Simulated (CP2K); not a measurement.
## Inner-shell spectrum of sulfamide

Aim: the absorption lines of gas-phase sulfamide (S L₂,₃ edge), atom by atom, and how they depend on functional, basis and the core-level correction.

Method: linear-response TDDFT with core-valence separation, all-electron GAPW, in CP2K 2026.2.

**1. Starting point**

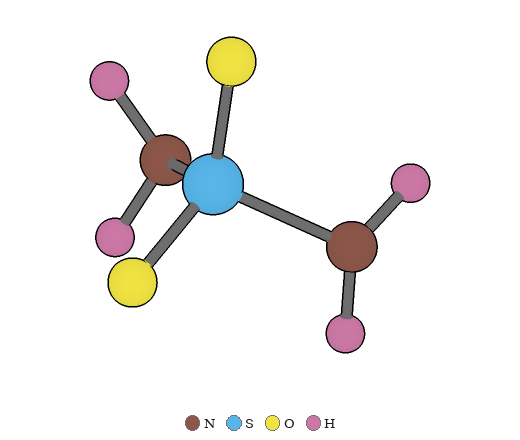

The starting structure, seen tilted (nitrogen brown, sulfur blue, oxygen yellow, hydrogen pink).

Bond lengths: N1–S2 1.648 Å, S2–N3 1.661 Å, S2–O4 1.436 Å, S2–O5 1.435 Å, N1–H6 1.017 Å, N1–H7 1.015 Å, N3–H8 1.021 Å, N3–H9 1.022 Å. Angles: N1–S2–N3 96.4°, N1–S2–O4 108.6°, N1–S2–O5 109.6°, N3–S2–O4 106.1°, N3–S2–O5 107.2°, O4–S2–O5 125.1°, S2–N1–H6 112.2°, S2–N1–H7 113.6°, H6–N1–H7 116.4°, S2–N3–H8 108.9°, S2–N3–H9 108.4°, H8–N3–H9 110.1°.

**2. Relaxing the start structure**

The start structure is a rough guess, built from the bonding pattern.

The input, run.inp:

```
&GLOBAL
  PROJECT mol
  RUN_TYPE GEO_OPT
  PRINT_LEVEL LOW
  PREFERRED_DIAG_LIBRARY SCALAPACK
&END GLOBAL
&MOTION
  &GEO_OPT
    OPTIMIZER BFGS
    MAX_ITER 60
    MAX_FORCE 6.0E-4
    MAX_DR 6.0E-3
    RMS_DR 3.0E-3
  &END GEO_OPT
&END MOTION
&FORCE_EVAL
  &DFT
    BASIS_SET_FILE_NAME BASIS_MOLOPT_UZH
    POTENTIAL_FILE_NAME POTENTIAL_UZH
    CHARGE 0
    &MGRID
      CUTOFF 320
      REL_CUTOFF 40
    &END MGRID
    &SCF
      EPS_SCF 1.0E-6
      MAX_SCF 60
    &END SCF
    &XC
      &XC_FUNCTIONAL PBE
      &END XC_FUNCTIONAL
    &END XC
  &END DFT
  &SUBSYS
    &CELL
      ABC 11 11 11
      PERIODIC XYZ
    &END CELL
    &TOPOLOGY
      &CENTER_COORDINATES
      &END CENTER_COORDINATES
    &END TOPOLOGY
    &COORD
      N    -1.373500    0.022500   -0.315800
      S     0.026100   -0.658600    0.224700
      N     1.010400    0.628300   -0.141600
      O    -0.021000   -0.727300    1.658600
      O     0.402200   -1.739700   -0.640800
      H    -1.366200    0.167400   -1.322000
      H    -1.690100    0.803600    0.249500
      H     1.077700    1.236900    0.675500
      H     1.934400    0.267000   -0.388000
    &END COORD
    &KIND N
      BASIS_SET TZV2P-MOLOPT-PBE-GTH-q5
      POTENTIAL GTH-PBE-q5
    &END KIND
    &KIND S
      BASIS_SET TZV2P-MOLOPT-PBE-GTH-q6
      POTENTIAL GTH-PBE-q6
    &END KIND
    &KIND O
      BASIS_SET TZV2P-MOLOPT-PBE-GTH-q6
      POTENTIAL GTH-PBE-q6
    &END KIND
    &KIND H
      BASIS_SET TZV2P-MOLOPT-PBE-GTH-q1
      POTENTIAL GTH-PBE-q1
    &END KIND
  &END SUBSYS
&END FORCE_EVAL
```

Launch:

```
> OMP_NUM_THREADS=2 cp2k.psmp -i run.inp -o run.out
```

Numbers of over 12 decimals in the logs are rounded to 6 here.

The log of the run:

```text
 [... set-up and first SCF ...]
    16 DIIS/Diag.  0.21E-05    0.7     0.00000083       -64.5272279097 -2.06E-12
  *** SCF run converged in    16 steps ***
  Electronic density on regular grids:        -31.9999999896        0.0000000104
  Core density on regular grids:               31.9999999984       -0.0000000016
  Total charge density on r-space grids:        0.0000000088
  Total charge density g-space grids:           0.0000000088
  Overlap energy of the core charge distribution:               9.63816e-07
[...]
Total charge density on r-space grids:        0.0000001784
  Total charge density g-space grids:           0.0000001784
  Overlap energy of the core charge distribution:               8.42845e-07
  Self energy of the core charge distribution:               -162.576505
  Core Hamiltonian energy:                                     46.172168
  Hartree energy:                                              67.821187
  Exchange-correlation energy:                                -15.953016
  Total energy:                                               -64.536165
 ENERGY| Total FORCE_EVAL ( QS ) energy [hartree]            -64.536165
```

The job ended after 4.4 min (2 threads of Intel Xeon 6975P-C (Granite Rapids), shared host; peak memory 0.76 GiB).

The optimisation converged. Bond lengths (Å): N1–S2 1.656, S2–N3 1.680, S2–O4 1.444, S2–O5 1.442, N–H 1.020.

**3. S L₂,₃ edge, PBEh(45%), aug-cc-pVDZ**

One atom of each bonding pattern is excited: S2 (bonded to 2 N and 2 O).

The input, run.inp:

```
&GLOBAL
  PROJECT mol
  RUN_TYPE ENERGY
  PRINT_LEVEL LOW
  PREFERRED_DIAG_LIBRARY SCALAPACK
&END GLOBAL
&FORCE_EVAL
  &DFT
    BASIS_SET_FILE_NAME EMSL_BASIS_SETS
    POTENTIAL_FILE_NAME POTENTIAL
    AUTO_BASIS RI_XAS MEDIUM
    CHARGE 0
    &MGRID
      CUTOFF 300
      REL_CUTOFF 50
      NGRIDS 5
    &END MGRID
    &QS
      METHOD GAPW
    &END QS
    &POISSON
      PERIODIC NONE
      PSOLVER WAVELET
    &END POISSON
    &SCF
      SCF_GUESS ATOMIC
      EPS_SCF 1.0E-07
      MAX_SCF 60
    &END SCF
    &RELATIVISTIC
      METHOD ZORA
      ZORA_TYPE MP
      TRANSFORMATION ATOM
    &END RELATIVISTIC
    &XC
      &XC_FUNCTIONAL
        &HYB_GGA_XC_PBEH
          _BETA 0.45
        &END HYB_GGA_XC_PBEH
      &END XC_FUNCTIONAL
      &HF
        FRACTION 0.45
        &MEMORY
          MAX_MEMORY 3600
        &END MEMORY
      &END HF
    &END XC
    &XAS_TDP
      &DONOR_STATES
        DEFINE_EXCITED BY_INDEX
        ATOM_LIST 2
        STATE_TYPES 2p
        N_SEARCH 9
        LOCALIZE
      &END DONOR_STATES
      TAMM_DANCOFF T
      N_EXCITED 16
      EXCITATIONS RCS_SINGLET
      EXCITATIONS RCS_TRIPLET
      SOC
      GRID S 150 200
      &KERNEL
        RI_REGION 3
        &XC_FUNCTIONAL
          &HYB_GGA_XC_PBEH
            _BETA 0.45
          &END HYB_GGA_XC_PBEH
        &END XC_FUNCTIONAL
        &EXACT_EXCHANGE
          FRACTION 0.45
        &END EXACT_EXCHANGE
      &END KERNEL
    &END XAS_TDP
    &LOCALIZE
    &END LOCALIZE
  &END DFT
  &SUBSYS
    &CELL
      ABC 12 12 12
      PERIODIC NONE
    &END CELL
    &TOPOLOGY
      &CENTER_COORDINATES
      &END CENTER_COORDINATES
    &END TOPOLOGY
    &COORD
      N    -1.462724   -0.032484   -0.261253
      S     0.020712   -0.574936    0.235650
      N     1.114603    0.638492   -0.155341
      O    -0.084329   -0.670565    1.672759
      O     0.370050   -1.681230   -0.620333
      H    -1.472862    0.216860   -1.250865
      H    -1.806131    0.724988    0.329546
      H     1.401697    1.152461    0.678977
      H     1.918985    0.226413   -0.629140
    &END COORD
    &KIND N
      BASIS_SET aug-cc-pVDZ
      POTENTIAL ALL
    &END KIND
    &KIND S
      BASIS_SET aug-cc-pVDZ
      POTENTIAL ALL
    &END KIND
    &KIND O
      BASIS_SET aug-cc-pVDZ
      POTENTIAL ALL
    &END KIND
    &KIND H
      BASIS_SET aug-cc-pVDZ
      POTENTIAL ALL
    &END KIND
  &END SUBSYS
&END FORCE_EVAL
```

The log of the run:

```text
[banner, memory and clock lines left out]
 [... set-up lines ...]
 [... banner ...]
 TOTAL NUMBERS AND MAXIMUM NUMBERS
  Total number of            - Atomic kinds:                                   4
                             - Atoms:                                          9
                             - Shell sets:                                    60
                             - Shells:                                        67
                             - Primitive Cartesian functions:                120
                             - Cartesian basis functions:                    165
                             - Spherical basis functions:                    155
  Maximum angular momentum of the orbital basis functions:                     2
 SCF PARAMETERS         Density guess:                                    ATOMIC
                        max_scf:                                              60
                        max_scf_history:                                       0
                        max_diis:                                              4
                        eps_scf:                                        1.00E-07
                        eps_scf_history:                                0.00E+00
                        eps_diis:                                       1.00E-01
                        eps_eigval:                                     1.00E-05
                        level_shift [a.u.]:                             0.000000
                        Mixing method:                           DIRECT_P_MIXING
                        No outer SCF
 Extrapolation method: initial_guess
 Number of electrons:                                                         50
 Number of occupied orbitals:                                                 25
 Number of molecular orbitals:                                                25
 Number of orbital functions:                                                155
 Number of independent orbital functions:                                    155
 SCF WAVEFUNCTION OPTIMIZATION
  Step     Update method      Time    Convergence         Total energy    Change
     1 P_Mix/Diag. 0.40E+00    8.9     0.44197577      -663.5436584104 -6.64E+02
     2 P_Mix/Diag. 0.40E+00    1.9     0.22833963      -662.7265935366  8.17E-01
     3 P_Mix/Diag. 0.40E+00    1.9     0.14298724      -662.3310434610  3.96E-01
     4 P_Mix/Diag. 0.40E+00    1.8     0.08813379      -662.1324640307  1.99E-01
     5 DIIS/Diag.  0.62E-02    1.9     0.07283624      -662.0277495416  1.05E-01
     6 DIIS/Diag.  0.19E-02    1.8     0.00084130      -661.8920002677  1.36E-01
     7 DIIS/Diag.  0.28E-02    1.8     0.00282535      -661.8919881576  1.21E-05
     8 DIIS/Diag.  0.61E-03    1.8     0.00024321      -661.8920124641 -2.43E-05
     9 DIIS/Diag.  0.16E-03    1.9     0.00006800      -661.8920127458 -2.82E-07
    10 DIIS/Diag.  0.51E-04    1.8     0.00002090      -661.8920127798 -3.40E-08
    11 DIIS/Diag.  0.26E-04    1.8     0.00000980      -661.8920127810 -1.22E-09
    12 DIIS/Diag.  0.11E-04    1.8     0.00000315      -661.8920127813 -2.63E-10
    13 DIIS/Diag.  0.20E-05    1.8     0.00000096      -661.8920127813 -6.48E-11
    14 DIIS/Diag.  0.15E-05    1.9     0.00000056      -661.8920127814 -6.14E-12
    15 DIIS/Diag.  0.53E-06    1.8     0.00000022      -661.8920127814 -1.25E-12
    16 DIIS/Diag.  0.34E-06    1.8     0.00000015      -661.8920127814 -1.02E-12
    17 DIIS/Diag.  0.19E-06    1.8     0.00000006      -661.8920127814  6.82E-13
  *** SCF run converged in    17 steps ***
  Electronic density on regular grids:        -35.6321477056       14.3678522944
  Core density on regular grids:               50.0000000000       -0.0000000000
  Hard and soft densities (Lebedev):         -148.2306968429     -133.8628448962
  Total Rho_soft + Rho1_hard - Rho1_soft      -49.9999996523
  Total charge density (r-space):               0.0000003477
  Total Rho_soft + Rho0_soft (g-space):         0.0000004516
  Overlap energy of the core charge distribution:               2.74756e-06
  Self energy of the core charge distribution:               -419.004782
  Core Hamiltonian energy:                                   -255.373519
  Hartree energy:                                             122.778767
  Exchange-correlation energy:                                -11.285525
  Hartree-Fock Exchange energy:                               -25.303879
  GAPW| Exc from hard and soft atomic rho1:                   -21.358412
  GAPW| local Eh = 1 center integrals:                        -52.344666
  Total energy:                                              -661.892013
  !===========================================================================!
  !                              XAS TDP                                      !
  !    Starting TDDFPT driven X-rays absorption spectroscopy calculations     !
  !===========================================================================!
  # Create and initialize the XAS_TDP environment
 LOCALIZE| The spread relative to a set of orbitals is computed
 LOCALIZE| Orbitals to be localized: Those with index between          1 and        9
 LOCALIZE| Spread defined by the Berry phase operator
 LOCALIZE| Optimal unitary transformation generated by Jacobi algorithm
  XAS_TDP| Reference calculation: Restricted Closed-Shell Kohn-Sham
  XAS_TDP| Tamm-Dancoff Approximation (TDA): On
  XAS_TDP| Transition Dipole Representation: VELOCITY
  XAS_TDP| EPS_PGF_XAS: 1.0E-05 (= EPS_PGF_ORB)
  XAS_TDP| EPS_FILTER: 1.0E-10
  XAS_TDP| Radial Grid(s) Info: Kind,  na,  nr
                                   S, 150, 200
  XAS_TDP| RI Region's Radius:  3.00 Ang
  XAS_TDP| XC Kernel Functional(s) used for the kernel:
 [... set-up lines ...]
  XAS_TDP| Exact Exchange Kernel: Yes
  EXACT_EXCHANGE| Scale: 0.450
  EXACT_EXCHANGE| Potential : Coulomb
  EXACT_EXCHANGE| EPS_SCREENING: 1.0E-08
  XAS_TDP| Overlap matrix occupation:  1.00
  # Localizing core orbitals for better identification
    Spread Functional     sum_in -w_i ln(|z_in|^2)    sum_in w_i(1-|z_in|^2)
                          sum_in w_i(1-|z_in|^2)/n
    Initial Spread (Berry) :                 1.2761020388        1.2724495331
                                             0.1413832815
    Localization by iterative Jacobi rotation
    Localization  for spin   1 converged in   1846 iterations
    Spread Functional     sum_in -w_i ln(|z_in|^2)    sum_in w_i(1-|z_in|^2)
                          sum_in w_i(1-|z_in|^2)/n
    Total Spread (Berry) :                   1.0540431002        1.0518203500
                                             0.1168689278
  # Diagonalize localized MOs wrt the KS matrix in the subspace of each excited
    atom for better donor state identification.
  # Assign the relevant subset of the    9  lowest energy MOs to excited atoms
                    Associated    Associated        Distance to   MO spread (Ang^2)
  Spin  MO index    atom index     atom kind    MO center (Ang)   -w_i ln(|z_ij|^2)
     1         1             2             S          3.045E-06           3.546E-03
     1         6             2             S          3.548E-04           7.607E-02
     1         7             2             S          3.078E-04           6.802E-02
     1         8             2             S          2.276E-04           6.810E-02
     1         9             2             S          2.404E-04           6.801E-02
  # Integrating the xc kernel on the atomic grids ...
      Excited atom, natoms in RI_REGION:
                 2                    9
  # Computing the RI 3-center Coulomb integrals ...
  # Computing the RI 3-center Exchange integrals for batch    1(/   1) of 1 atoms of kind: S
  # Start of calculations for donor state of type 2p for atom   2 of kind S
    The following localized MO(s) have been associated with the donor state(s)
    based on the overlap with the components of a minimal STO basis:
                                             Spin   MO index     overlap(sum)
                                                1          7          1.68976
                                                1          8          1.47111
                                                1          9          1.46129
    The next best overlap for spin 1 is 0.00107 for MO with index    6
    Mulliken population analysis retricted to the associated MO(s) yields:
                                                  Spin  MO index     charge
                                                     1         7      1.000
                                                     1         8      1.001
                                                     1         9      1.000
    Calculations done:
    First singlet XAS excitation energy (eV):                171.199732
    First triplet XAS excitation energy (eV):                170.571655
    First SOC XAS excitation energy (eV):                    170.286198
  !===========================================================================!
  !     End of TDDFPT driven X-rays absorption spectroscopy calculations      !
  !===========================================================================!
 ENERGY| Total FORCE_EVAL ( QS ) energy [hartree]           -661.892013
```

Elapsed: 46 s, on 2 threads; peak memory 1.5 GiB; 75 s of CPU time.

155 basis functions. The leading line of an atom is its first one with 35 % of the strongest within 2.5 eV of its lowest line over the strength cut. The first lines with a strength over 0.0003, states within 0.01 eV together:

| atom | energy (eV) | states | strength, one atom |
| --- | --- | --- | --- |
| S2 (bonded to 2 N and 2 O) | 170.62 | 1 | 0.0026 |
|  | 170.64 | 1 | 0.0010 |
|  | 170.74 | 2 | 0.0042 |
|  | 170.76 | 2 | 0.0017 |
|  | 170.99 | 2 | 0.0008 |
|  | 171.10 | 2 | 0.0004 |
|  | 171.13 | 2 | 0.0010 |

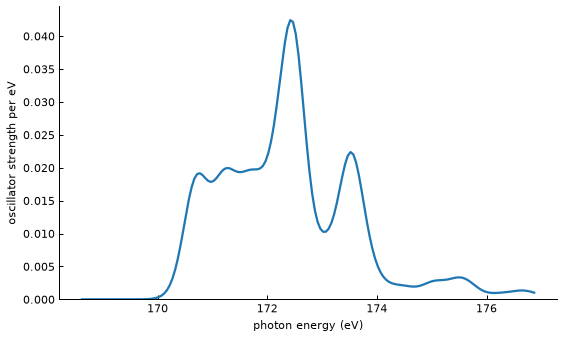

The S L₂,₃ spectrum of all atoms, Gaussian full width 0.5 eV.

**4. GW2X correction, S L₂,₃ edge**

Changed: GW2X switched on. The orbitals of the earlier run with this functional and basis are copied in, so most of the SCF is skipped.

run.inp: that of step 3 with these lines changed.

```diff
@@ -25,3 +25,3 @@
     &SCF
-      SCF_GUESS ATOMIC
+      SCF_GUESS RESTART
       EPS_SCF 1.0E-07
@@ -72,2 +72,4 @@
       &END KERNEL
+      &GW2X
+      &END GW2X
     &END XAS_TDP
```

The log of the run:

```text
 [... SCF ...]
 Total energy:                                              -661.892013
 [...]
  # Start of calculations for donor state of type 2p for atom   2 of kind S
    The following localized MO(s) have been associated with the donor state(s)
    based on the overlap with the components of a minimal STO basis:
                                             Spin   MO index     overlap(sum)
                                                1          7          1.68976
                                                1          8          1.47111
                                                1          9          1.46130
    The next best overlap for spin 1 is 0.00107 for MO with index    6
    Mulliken population analysis retricted to the associated MO(s) yields:
                                                  Spin  MO index     charge
                                                     1         7      1.000
                                                     1         8      1.001
                                                     1         9      1.000
    - GW2X correction for donor MO with spin  1 and MO index    7:
                             iteration                convergence (eV)
                                     1                        9.486118
                                     2                        0.578955
                                     3                        0.001443
      Final GW2X shift for this donor MO (eV):   3.209648
    - GW2X correction for donor MO with spin  1 and MO index    8:
                             iteration                convergence (eV)
                                     1                        9.489133
[...]
Final GW2X shift for this donor MO (eV):   3.146825
    - GW2X correction for donor MO with spin  1 and MO index    9:
                             iteration                convergence (eV)
[...]
2                        0.583066
                                     3                        0.001586
      Final GW2X shift for this donor MO (eV):   3.124897
    Calculations done:
    First singlet XAS excitation energy (eV):                174.339298
    First triplet XAS excitation energy (eV):                173.746759
    First SOC XAS excitation energy (eV):                    173.456904
    Ionization potentials for XPS (GW2X + SOC):              178.183055
                                                             176.969625
                                                             176.943558
  !===========================================================================!
  !     End of TDDFPT driven X-rays absorption spectroscopy calculations      !
  !===========================================================================!
 ENERGY| Total FORCE_EVAL ( QS ) energy [hartree]           -660.175039
```

Run time: 18 s. Hardware: 2 threads; peak memory 1.5 GiB; 29 s of CPU time.

The closing ENERGY line (-660.175 Ha) differs from the SCF total energy (-661.892 Ha); it is printed after the GW2X step and isn't used here.

The lowest line over the strength cut lies at 173.76 eV, against 170.62 eV (PBEh(45%), aug-cc-pVDZ).

Core ionisation energies at this level: S2 176.94/176.97/178.18 eV; the 2p½ level lies 1.23 eV above the 2p3/2 pair.

(Continued in part 2 of 2.)

[Banner, clock and machine lines of the logs are left out without a mark of their own.]

[Logs are printed without paths, hosts, clocks, repeated set-up lines and the standing remarks that a program may print on its own settings, such as how far it seeks lower states.]

[Hosts, paths, dates, database ids (printed as entryN), source tags and the programs' standing remarks are cut or masked in the printed files.]
